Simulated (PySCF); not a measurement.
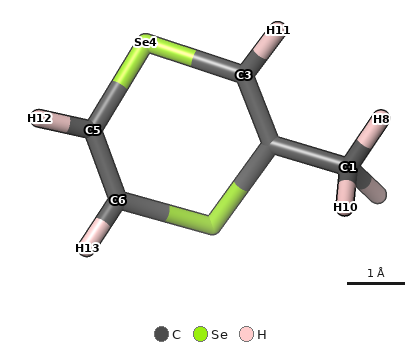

**Figure 1.** The structure (stick view, seen on its broad side; atoms are numbered from 1 in the order of the input). Bond lengths as drawn: C–C 1.32 to 1.50 Å, C–H 1.08 to 1.09 Å and C–Se 1.90 to 1.93 Å.

**Excited-state calculation, with input and output: C$_{5}$H$_{6}$Se$_{2}$**

- system: C$_{5}$H$_{6}$Se$_{2}$
- method: TDA KT3/def2-SVPD, vertical, gas phase, core orbitals frozen in the response (PySCF 2.14.0)

The run did not end well. The geometry comes from this level: GFN2-xTB.

## Input file
```
{"job": {"kind": "uv", "xc": "KT3", "basis": "def2-SVPD", "nstates": 12, "ntriplets": 2, "tda": true, "max_iter": 1, "scf": {"max_cycle": 77}}, "charge": 0, "multiplicity": 1}
C     -2.211115     0.116325    -0.124364
C     -0.749966    -0.093084    -0.366702
C     -0.146809    -1.270774    -0.289218
Se     1.715384    -1.605215    -0.520099
C      2.371317    -0.032139     0.320633
C      1.792817     1.157241     0.249276
Se     0.214138     1.541231    -0.738667
H     -2.723033    -0.834325     0.004276
H     -2.654513     0.648686    -0.966251
H     -2.356903     0.724657     0.768656
H     -0.699340    -2.169212    -0.047041
H      3.260098    -0.198950     0.913758
H      2.183537     2.016046     0.778014
```

The first line tells a small driver script what to run in PySCF; the rest is the geometry in Å.

Command:
```bash
OMP_NUM_THREADS=1 python <driver script> task.json out
```

## Log
```
final grid: 114424 points
cycle   1  E = -5017.1805515338  dE = -9.692e-01  |g| = 4.938e-01  |ddm| = 6.768e+00
cycle   2  E = -5017.0784657488  dE =  1.021e-01  |g| = 7.549e-01  |ddm| = 2.025e+00
cycle   3  E = -5017.2372100115  dE = -1.587e-01  |g| = 1.804e-01  |ddm| = 1.452e+00
cycle   4  E = -5017.2453878479  dE = -8.178e-03  |g| = 2.793e-02  |ddm| = 3.573e-01
cycle   5  E = -5017.2455242782  dE = -1.364e-04  |g| = 1.426e-02  |ddm| = 7.617e-02
cycle   6  E = -5017.2455588027  dE = -3.452e-05  |g| = 8.673e-03  |ddm| = 3.897e-02
cycle   7  E = -5017.2455811248  dE = -2.232e-05  |g| = 1.554e-03  |ddm| = 1.667e-02
cycle   8  E = -5017.2455816163  dE = -4.915e-07  |g| = 9.012e-04  |ddm| = 4.334e-03
cycle   9  E = -5017.2455818781  dE = -2.618e-07  |g| = 1.460e-04  |ddm| = 2.079e-03
cycle  10  E = -5017.2455818832  dE = -5.139e-09  |g| = 6.049e-05  |ddm| = 3.500e-04
cycle  11  E = -5017.2455818839  dE = -7.367e-10  |g| = 3.073e-05  |ddm| = 1.778e-04
converged SCF energy = -5017.2455818839

Static polarisability (au): isotropic 112.975, principal 80.299 117.620 141.007

Singlet excitations
state   eV       nm        f      main configurations
  1   3.3740    367.5   0.00101   H->L 0.97
  2   4.0437    306.6   0.00089   H->L+2 0.92
  3   4.4688    277.4   0.00949   H->L+3 0.85, H->L+5 0.08
  4   4.5775    270.9   0.12410   H->L+1 0.57, H-2->L 0.11
  5   4.7236    262.5   0.00628   H->L+4 0.80, H->L+5 0.11
  6   4.8059    258.0   0.06919   H-1->L 0.80
  7   4.9833    248.8   0.02716   H->L+5 0.74
  8   5.0316    246.4   0.00273   H->L+6 0.95
  9   5.1598    240.3   0.00694   H->L+7 0.98
 10   5.2866    234.5   0.00073   H-1->L+2 0.94
 11   5.6782    218.4   0.04261   H-1->L+1 0.55, H->L+8 0.22
 12   5.6831    218.2   0.01987   H->L+8 0.41, H-1->L+3 0.31, H-1->L+1 0.20

Triplet excitations (Tamm-Dancoff, eV): 2.9869 3.4661
```

## Outcome

| quantity | value |
| --- | --- |
| outcome | not converged |
| total energy | −5017.245582 hartree |
| HOMO | −4.83 eV |
| LUMO | −1.62 eV |
| dipole moment | 1.21 D |
| mean polarisability | 112.98 a.u. |
| lowest singlet excitation | 3.37 eV |
| hardware | 1 CPU thread, shared host |
| wall time | 50 s |
| peak memory | 0.75 GiB |

Some settings of this run were drawn to be unusual or wrong. The run did not converge. At least one of its steps failed, so the values that rest on that step are not results. Spin–orbit coupling is left out, which matters for the heavy atoms. Checks after the run noted: response equations did not converge.

Hardware used: one thread of AMD EPYC 7B13. The machine was shared with other jobs.
